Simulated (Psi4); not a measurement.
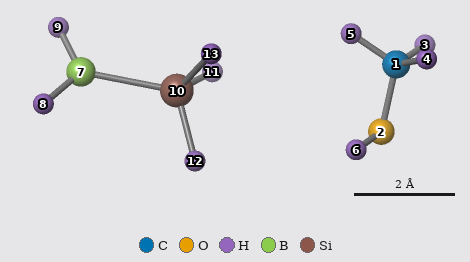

**Figure 1.** The structure as given in the input (ball-and-stick view, seen at a tilt; atoms are numbered from 1 in the order of the input). Bond lengths as drawn: B–H 1.17 Å, B–Si 1.96 Å, C–H 1.09 to 1.10 Å, C–O 1.41 Å, H–O 0.96 Å and H–Si 1.47 Å.

## CH$_{9}$BOSi: interaction calculation (part 1 of 3)

CH$_{9}$BOSi, SMILES CO.[H]B([H])[SiH3], computed with PBE0/aug-cc-pVDZ, RKS (Psi4 1.11).

The input (ch9bosi.py)
```python
import psi4

psi4.set_memory('1600 MB')
psi4.set_num_threads(1)
psi4.set_output_file('psi4.out', False)

geom = psi4.geometry("""
0 1
C     -0.088420    -0.207400    -0.275700
O     -0.165020     0.316500     1.030100
H     -0.864720    -0.968400    -0.360900
H      0.878780    -0.683600    -0.479200
H     -0.272720     0.554400    -1.043400
H      0.512080     0.988500     1.129100
--
0 1
B     -1.218780     5.933490    -1.219140
H     -0.636770     6.888110    -0.872950
H     -2.061380     6.094510    -2.015470
Si    -0.778400     4.155760    -0.532640
H     -1.901890     3.206080    -0.495120
H     -0.232550     4.129460     0.833960
H      0.246380     3.497980    -1.362900
units angstrom
symmetry c1
no_reorient
no_com
""")

psi4.set_options({
    'reference': 'rks',
})

result = psi4.energy('pbe0/aug-cc-pVDZ', bsse_type=['cp', 'nocp'])
print('E =', round(result, 9))
```

Launched with:
```bash
python ch9bosi.py
```

What the program printed
```
Psi4 1.11 release

  //>>>>>>>>>>>>>>>>>>>>>>>>>>>>>>>>>>>//
  //   ManyBody Setup: N-Body Levels 2 //
  //<<<<<<<<<<<<<<<<<<<<<<<<<<<<<<<<<<<//

    Model chemistry "(auto)" (§A):          5
        Number of 1-body computations:      4 (nocp: 2, cp: 2, vmfc_compute: 0)
        Number of 2-body computations:      1 (nocp: 1, cp: 1, vmfc_compute: 0)

    -----------------------------------------------------------------------
                               Psi4 1.11 release

    h
    h
    h

    -----------------------------------------------------------------------

    Memory:     1.5 GiB
    Threads:    1
                ecpint, einsums, f̶o̶r̶t̶e̶, gauxc, gcp, g̶d̶m̶a̶, geometric, g̶p̶u̶_̶d̶f̶c̶c̶,
                i̶n̶t̶e̶g̶r̶a̶t̶o̶r̶x̶x̶, i̶p̶i̶, libefp, m̶d̶i̶, m̶p̶2̶d̶, m̶r̶c̶c̶, ooo,
                o̶p̶e̶n̶f̶e̶r̶m̶i̶o̶n̶p̶s̶i̶4̶, pcmsolver, p̶s̶i̶4̶f̶o̶c̶k̶c̶i̶, p̶s̶i̶x̶a̶s̶,
                p̶y̶e̶i̶n̶s̶u̶m̶s̶, r̶e̶s̶p̶, s̶i̶m̶i̶n̶t̶, s̶n̶s̶m̶p̶2̶,
                v̶2̶r̶d̶m̶_̶c̶a̶s̶s̶c̶f̶

   => Loading Basis Set <=

    Name: AUG-CC-PVDZ
    Role: ORBITAL
    Keyword: BASIS

         ---------------------------------------------------------
                                   SCF
                              RKS Reference
                        1 Threads,   1525 MiB Core
         ---------------------------------------------------------

  ==> Geometry <==

    Molecular point group: c1
    Full point group: C1

    Geometry (in Bohr), charge = 0, multiplicity = 1:

       Center              X                  Y                   Z               Mass
    ------------   -----------------  -----------------  -----------------  -----------------
         C           -0.167089584013    -0.391929198420    -0.520997492789    12.000000000000
         O           -0.311842605223     0.598098318707     1.946606881834    15.994914619570
         H           -1.634083975206    -1.830010779893    -0.682002158678     1.007825032230
         H            1.660653524530    -1.291816779363    -0.905556759319     1.007825032230
         H           -0.515366108935     1.047664163954    -1.971740239303     1.007825032230
         H            0.967690954324     1.867994275015     2.133689768254     1.007825032230

  Running in c1 symmetry.

  Rotational constants: A =      3.85303  B =      0.67203  C =      0.64200 [cm^-1]
  Rotational constants: A = 115510.84212  B =  20147.08672  C =  19246.77204 [MHz]
  Nuclear repulsion =   40.458002606553030

  Charge       = 0
  Multiplicity = 1
  Electrons    = 18
  Nalpha       = 9
  Nbeta        = 9

  ==> Algorithm <==

  SCF Algorithm Type is DF.
  DIIS enabled.
  MOM disabled.
  Fractional occupation disabled.
  Guess Type is SAD.
  Energy threshold   = 1.00e-06
  Density threshold  = 1.00e-06
  Integral threshold = 1.00e-12

  ==> Primary Basis <==

  Basis Set: AUG-CC-PVDZ
    Blend: AUG-CC-PVDZ
    Number of shells: 38
    Number of basis functions: 82
    Number of Cartesian functions: 86
    Spherical Harmonics?: true
    Max angular momentum: 2

  ==> DFT Potential <==

   => LibXC <=

    Version 7.1.2

   => Composite Functional: PBE0 <=

    PBE0 Hyb-GGA Exchange-Correlation Functional

    Deriv               =              1
    GGA                 =           TRUE
    Meta                =          FALSE

    Exchange Hybrid     =           TRUE
    MP2 Hybrid          =          FALSE

   => Exchange Functionals <=

    0.7500   Perdew, Burke & Ernzerhof

   => Exact (HF) Exchange <=

    0.2500               HF

   => Correlation Functionals <=

    1.0000   Perdew, Burke & Ernzerhof

   => LibXC Density Thresholds  <==

    XC_HYB_GGA_XC_PBEH:  1.00E-15

   => Molecular Quadrature <=

    Radial Scheme          =       TREUTLER
    Pruning Scheme         =           NONE
    Nuclear Scheme         =       TREUTLER

    Blocking Scheme        =         OCTREE
    BS radius alpha        =              1
    Pruning alpha          =              1
    Radial Points          =             75
    Spherical Points       =            302
    Total Points           =         131765
    Total Blocks           =           1033
    Max Points             =            256
    Max Functions          =             82
    Weights Tolerance      =       1.00E-15

   => Loading Basis Set <=

    Name: (AUG-CC-PVDZ AUX)
    Role: JKFIT
    Keyword: DF_BASIS_SCF

  ==> Integral Setup <==

  DFHelper Memory: AOs need 0.017 GiB; user supplied 0.806 GiB.
  SCF_SUBTYPE=INCORE selected. In-core MEM_DF algorithm will be used.
  Using in-core AOs.

  ==> MemDFJK: Density-Fitted J/K Matrices <==

    J tasked:                   Yes
    K tasked:                   Yes
    wK tasked:                   No
    Memory [MiB]:               825
    Algorithm:                 Core
    Schwarz Cutoff:           1E-12
    Mask sparsity (%):       0.0000
    Fitting Condition:        1E-10

   => Auxiliary Basis Set <=

  Basis Set: (AUG-CC-PVDZ AUX)
    Blend: AUG-CC-PVDZ-JKFIT
    Number of shells: 104
    Number of basis functions: 300
    Number of Cartesian functions: 342
    Spherical Harmonics?: true
    Max angular momentum: 3

  Cached 100.0% of DFT collocation blocks in 0.312 [GiB].

  Minimum eigenvalue in the overlap matrix is 6.2858898364E-04.
  Reciprocal condition number of the overlap matrix is 6.6939898850E-05.
    Using symmetric orthogonalization.

  ==> Pre-Iterations <==

  SCF Guess: Superposition of Atomic Densities via on-the-fly atomic UHF (no occupation information).

   -------------------------
    Irrep   Nso     Nmo
   -------------------------
     A         82      82
   -------------------------
    Total      82      82
   -------------------------

  ==> Iterations <==

                           Total Energy        Delta E     RMS |[F,P]|

   @DF-RKS iter SAD:  -115.07973094913366   -1.15080e+02   0.00000e+00
   @DF-RKS iter   1:  -115.40017294100683   -3.20442e-01   8.10987e-03 ADIIS/DIIS
   @DF-RKS iter   2:  -115.24641777178631    1.53755e-01   1.10574e-02 ADIIS/DIIS
   @DF-RKS iter   3:  -115.60143493398166   -3.55017e-01   1.41891e-03 ADIIS/DIIS
   @DF-RKS iter   4:  -115.60648222294577   -5.04729e-03   4.23492e-04 ADIIS/DIIS
   @DF-RKS iter   5:  -115.60699142970157   -5.09207e-04   4.98453e-05 DIIS
   @DF-RKS iter   6:  -115.60699821160344   -6.78190e-06   6.48141e-06 DIIS
   @DF-RKS iter   7:  -115.60699834306502   -1.31462e-07   6.44249e-07 DIIS
  Energy and wave function converged.

  ==> Post-Iterations <==

   Electrons on quadrature grid:
      Ntotal   =   17.9999946603 ; deviation = -5.340e-06

    Orbital Energies [Eh]
    ---------------------

    Doubly Occupied:

       1A    -19.226968     2A    -10.272477     3A     -1.057561
       4A     -0.705978     5A     -0.529035     6A     -0.455615
       7A     -0.443942     8A     -0.353003     9A     -0.292192

    Virtual:

      10A     -0.003805    11A      0.017014    12A      0.033595
      13A      0.038981    14A      0.073655    15A      0.094019
      16A      0.112132    17A      0.118976    18A      0.140409
      19A      0.156874    20A      0.168628    21A      0.175764
      22A      0.179330    23A      0.212947    24A      0.236732
      25A      0.287209    26A      0.298390    27A      0.324239
      28A      0.340600    29A      0.344377    30A      0.351529
      31A      0.373289    32A      0.419786    33A      0.433486
      34A      0.468240    35A      0.488851    36A      0.498913
      37A      0.513901    38A      0.538052    39A      0.563580
      40A      0.574850    41A      0.592758    42A      0.617421
      43A      0.623851    44A      0.742870    45A      0.785224
      46A      0.831327    47A      0.843012    48A      0.918427
      49A      0.998668    50A      1.036151    51A      1.040539
      52A      1.156759    53A      1.217526    54A      1.289082
      55A      1.392354    56A      1.486439    57A      1.511942
      58A      1.514021    59A      1.557771    60A      1.630578
      61A      1.665819    62A      1.841010    63A      1.848078
      64A      1.851449    65A      1.926850    66A      1.965006
      67A      1.992807    68A      2.056810    69A      2.130122
      70A      2.221021    71A      2.351234    72A      2.409783
      73A      2.487063    74A      2.587415    75A      2.592080
      76A      2.740458    77A      2.845976    78A      3.367563
      79A      3.383953    80A      3.417803    81A      3.514975
      82A      3.892241

    Final Occupation by Irrep:
              A
    DOCC [     9 ]
    NA   [     9 ]
    NB   [     9 ]

  @DF-RKS Final Energy:  -115.60699834306502

   => Energetics <=

    Nuclear Repulsion Energy =             40.4580026065530305
    One-Electron Energy =                -237.1327645957196637
    Two-Electron Energy =                  92.7337216658756773
    DFT Exchange-Correlation Energy =     -11.6659580197740667
    Empirical Dispersion Energy =           0.0000000000000000
    VV10 Nonlocal Energy =                  0.0000000000000000
    Total Energy =                       -115.6069983430650154

Computation Completed

Properties will be evaluated at   0.000000,   0.000000,   0.000000 [a0]

Properties computed using the SCF density matrix

 Multipole Moments:

 ------------------------------------------------------------------------------------
     Multipole            Electronic (a.u.)      Nuclear  (a.u.)        Total (a.u.)
 ------------------------------------------------------------------------------------

 L = 1.  Multiply by 2.5417464519 to convert [e a0] to [Debye]
 Dipole X            :          3.4437267           -3.0183840            0.4253427
 Dipole Y            :         -2.0325545            2.2270422            0.1944877
 Dipole Z            :        -11.4584311           11.0212607           -0.4371704
 Magnitude           :                                                    0.6402030

 ------------------------------------------------------------------------------------

	total time  =          4 seconds =       0.07 minutes

    Psi4 run time: 0:00:03.71

    -----------------------------------------------------------------------
                               Psi4 1.11 release

    h
    h
    h

    -----------------------------------------------------------------------

    Memory:     1.5 GiB
    Threads:    1
                ecpint, einsums, f̶o̶r̶t̶e̶, gauxc, gcp, g̶d̶m̶a̶, geometric, g̶p̶u̶_̶d̶f̶c̶c̶,
                i̶n̶t̶e̶g̶r̶a̶t̶o̶r̶x̶x̶, i̶p̶i̶, libefp, m̶d̶i̶, m̶p̶2̶d̶, m̶r̶c̶c̶, ooo,
                o̶p̶e̶n̶f̶e̶r̶m̶i̶o̶n̶p̶s̶i̶4̶, pcmsolver, p̶s̶i̶4̶f̶o̶c̶k̶c̶i̶, p̶s̶i̶x̶a̶s̶,
                p̶y̶e̶i̶n̶s̶u̶m̶s̶, r̶e̶s̶p̶, s̶i̶m̶i̶n̶t̶, s̶n̶s̶m̶p̶2̶,
                v̶2̶r̶d̶m̶_̶c̶a̶s̶s̶c̶f̶

  ==> Geometry <==

    Molecular point group: c1
    Full point group: C1

    Geometry (in Bohr), charge = 0, multiplicity = 1:

       Center              X                  Y                   Z               Mass
    ------------   -----------------  -----------------  -----------------  -----------------
         B           -2.303160407186    11.212671068143    -2.303840708591    11.009305360000
         H           -1.203320904908    13.016641422027    -1.649636421218     1.007825032230
         H           -3.895443640496    11.516954768864    -3.808686314077     1.007825032230
         SI          -1.470962816056     7.853248243133    -1.006543723464    27.976926534650
         H           -3.594051220747     6.058613136308    -0.935641199237     1.007825032230
         H           -0.439455810475     7.803548446033     1.575955999587     1.007825032230
         H            0.465590722790     6.610224192329    -2.575507736387     1.007825032230

  Running in c1 symmetry.

  Rotational constants: A =      1.84546  B =      0.01585  C =      0.01581 [cm^-1]
  Rotational constants: A =  55325.46189  B =    475.13167  C =    473.87784 [MHz]
  Nuclear repulsion =   48.520121167347973

  Charge       = 0
  Multiplicity = 1
  Electrons    = 24
  Nalpha       = 12
  Nbeta        = 12

  ==> Primary Basis <==

  Basis Set: AUG-CC-PVDZ
    Blend: AUG-CC-PVDZ
    Number of shells: 45
    Number of basis functions: 95
    Number of Cartesian functions: 99
    Spherical Harmonics?: true
    Max angular momentum: 2

   => Molecular Quadrature <=

    Radial Scheme          =       TREUTLER
    Pruning Scheme         =           NONE
    Nuclear Scheme         =       TREUTLER

    Blocking Scheme        =         OCTREE
    BS radius alpha        =              1
    Pruning alpha          =              1
    Radial Points          =             75
    Spherical Points       =            302
    Total Points           =         153716
    Total Blocks           =           1196
    Max Points             =            256
    Max Functions          =             95
    Weights Tolerance      =       1.00E-15

  ==> Integral Setup <==

  DFHelper Memory: AOs need 0.028 GiB; user supplied 0.708 GiB.
  SCF_SUBTYPE=INCORE selected. In-core MEM_DF algorithm will be used.
  Using in-core AOs.

  ==> MemDFJK: Density-Fitted J/K Matrices <==

    J tasked:                   Yes
    K tasked:                   Yes
    wK tasked:                   No
    Memory [MiB]:               725
    Algorithm:                 Core
    Schwarz Cutoff:           1E-12
    Mask sparsity (%):       0.0000
    Fitting Condition:        1E-10

   => Auxiliary Basis Set <=

  Basis Set: (AUG-CC-PVDZ AUX)
    Blend: AUG-CC-PVDZ-JKFIT
    Number of shells: 128
    Number of basis functions: 374
    Number of Cartesian functions: 426
    Spherical Harmonics?: true
    Max angular momentum: 3

  Cached 100.0% of DFT collocation blocks in 0.410 [GiB].

  Minimum eigenvalue in the overlap matrix is 1.1124642803E-04.
  Reciprocal condition number of the overlap matrix is 1.1962363968E-05.
    Using symmetric orthogonalization.

  ==> Pre-Iterations <==

  SCF Guess: Superposition of Atomic Densities via on-the-fly atomic UHF (no occupation information).

   -------------------------
    Irrep   Nso     Nmo
   -------------------------
     A         95      95
   -------------------------
    Total      95      95
   -------------------------

  ==> Iterations <==

                           Total Energy        Delta E     RMS |[F,P]|

   @DF-RKS iter SAD:  -316.51295763011274   -3.16513e+02   0.00000e+00
   @DF-RKS iter   1:  -317.03410717709482   -5.21150e-01   3.33764e-03 ADIIS/DIIS
   @DF-RKS iter   2:  -317.07604582917543   -4.19387e-02   2.38519e-03 ADIIS/DIIS
   @DF-RKS iter   3:  -317.11790734287666   -4.18615e-02   2.44559e-04 ADIIS/DIIS
   @DF-RKS iter   4:  -317.11838016982824   -4.72827e-04   5.47595e-05 DIIS
   @DF-RKS iter   5:  -317.11840353107857   -2.33613e-05   1.11097e-05 DIIS
   @DF-RKS iter   6:  -317.11840441486561   -8.83787e-07   1.31590e-06 DIIS
   @DF-RKS iter   7:  -317.11840443190806   -1.70425e-08   2.29522e-07 DIIS
  Energy and wave function converged.

  ==> Post-Iterations <==

   Electrons on quadrature grid:
      Ntotal   =   23.9999982020 ; deviation = -1.798e-06

    Final Occupation by Irrep:
              A
    DOCC [    12 ]
    NA   [    12 ]
    NB   [    12 ]

  @DF-RKS Final Energy:  -317.11840443190806

   => Energetics <=

    Nuclear Repulsion Energy =             48.5201211673479733
    One-Electron Energy =                -533.3296471142991777
    Two-Electron Energy =                 187.8430319659120187
    DFT Exchange-Correlation Energy =     -20.1519104508688827
    Empirical Dispersion Energy =           0.0000000000000000
    VV10 Nonlocal Energy =                  0.0000000000000000
    Total Energy =                       -317.1184044319080613

Computation Completed

Properties will be evaluated at   0.000000,   0.000000,   0.000000 [a0]

Properties computed using the SCF density matrix

 Multipole Moments:

 ------------------------------------------------------------------------------------
     Multipole            Electronic (a.u.)      Nuclear  (a.u.)        Total (a.u.)
 ------------------------------------------------------------------------------------

 L = 1.  Multiply by 2.5417464519 to convert [e a0] to [Debye]
 Dipole X            :         40.7324033          -40.7759623           -0.0435590
 Dipole Y            :       -210.8142819          211.0148127            0.2005308
 Dipole Z            :         32.9199231          -33.0043313           -0.0844082
 Magnitude           :                                                    0.2218891

 ------------------------------------------------------------------------------------

	total time  =          4 seconds =       0.07 minutes

    Psi4 run time: 0:00:04.40

    -----------------------------------------------------------------------
                               Psi4 1.11 release

    h
    h
    h

    -----------------------------------------------------------------------
```

Cost: the Psi4 run behind this (13 atoms in its input) took 59 s of wall time on one thread of AMD EPYC 7B13 (Zen 3). The host was shared with other jobs, which can slow a run.
